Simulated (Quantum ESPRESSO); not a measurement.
# How the atoms of InGaP₂ vibrate

InGaP₂ in the tetragonal space group P4̄m2, a = 4.032 Å and c = 5.742 Å. Drawn are two of the zone-centre modes. The arrows give direction and relative size of each atom's displacement. Modes computed with PBE in Quantum ESPRESSO (a plane-wave cutoff of 612 eV and 6 × 6 × 4 k-points), at the computed lattice constants.

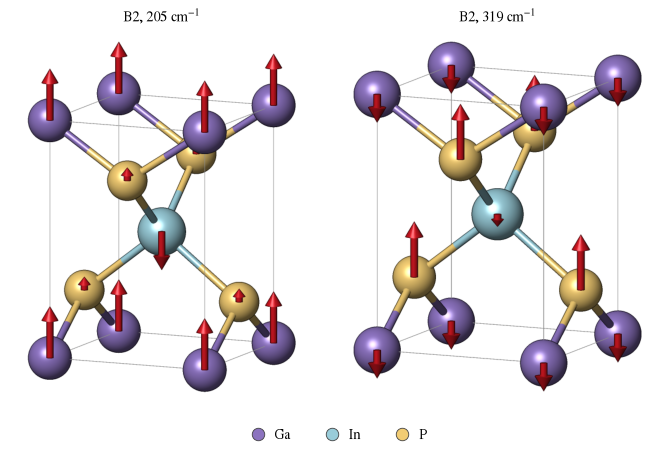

The B2 mode at 205 cm⁻¹: Ga has 51 % of the kinetic energy. It absorbs infrared light. The B2 mode at 319 cm⁻¹: P has 72 % of the kinetic energy. For polar vibrations these are the transverse frequencies; the longitudinal partner, which the crystal's own electric field lifts, lies higher.

This is a hypothetical crystal: its structure was drawn up for calculations, not measured.

Wall times in the study that this comes from, which may hold more runs than are used here (PBE, InGaP2, 4 atoms, k-mesh 6×6×4, cutoff 45 Ry), on shared hosts:

| program | run | hardware | wall time |
| --- | --- | --- | --- |
| Quantum ESPRESSO's pw.x | SCF | 4 MPI ranks of Arm Neoverse V1 | 33 s |
| Quantum ESPRESSO's ph.x | phonons by linear response | 4 MPI ranks of Arm Neoverse V1 | 18 min |
| Quantum ESPRESSO's dynmat.x | zone-centre modes, IR and Raman | 1 thread of Arm Neoverse V1 | 0.47 s |

Each time is that of one step. Some steps read the files of earlier runs, which need not all be listed here.

[This study's Quantum ESPRESSO runs used version 7.5.]
